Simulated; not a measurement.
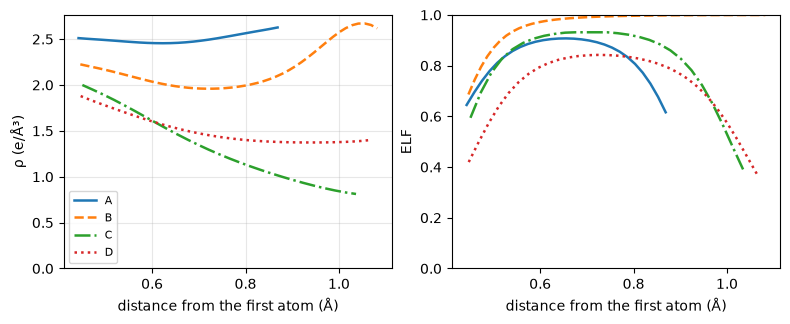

Figure. C2H2SSi. Total electron density and ELF along straight lines between neighbouring atoms. The curves leave out the atomic cores.

Geometry: PBE0-D4/def2-TZVP.

Theory: RKS PBE0-D4/def2-TZVPP.

```yaml
atoms:
  - { symbol: C, position_ang: [0.0085, 0.1779, -0.0608] }
  - { symbol: Si, position_ang: [-0.1850, 1.7755, -0.8735] }
  - { symbol: C, position_ang: [0.5533, -0.6200, 0.8258] }
  - { symbol: S, position_ang: [-0.4989, -1.7669, 0.1348] }
  - { symbol: H, position_ang: [-1.2576, 1.3286, -1.8498] }
  - { symbol: H, position_ang: [1.2883, -0.6375, 1.6198] }
```

Which curve belongs to which contact (C–C, C–H, C–S and C–Si)? The first atom named is at distance zero.

Answer. Curve A: C–C (1.31 Å): ρ at the midpoint is about 2.5 e/Å³; the ELF peaks at about 0.90 between the atoms; a short, multiple covalent bond. Curve B: C–H (1.08 Å): the density is about 2.1 e/Å³ at the midpoint; the ELF climbs to about 1 towards the hydrogen, as it does in any bond to H: an ordinary covalent bond to hydrogen. Curve C: C–Si (1.80 Å): the density is about 0.96 e/Å³ at the midpoint; the ELF peaks at about 0.95 between the atoms: a shared electron pair. Curve D: C–S (1.70 Å): ρ is about 1.4 e/Å³ halfway; the ELF peaks at about 0.85 between the atoms: a covalent bond.

The PBE0-D4/def2-TZVPP run behind this (6 atoms in its input) took 2.2 s on 2 threads of Arm Neoverse V2. Command: `dft run in.yaml --threads 2 --pin off --events-out ev --progress --plain --max-ram 4352MiB`. The host was shared, and the program was a development build.
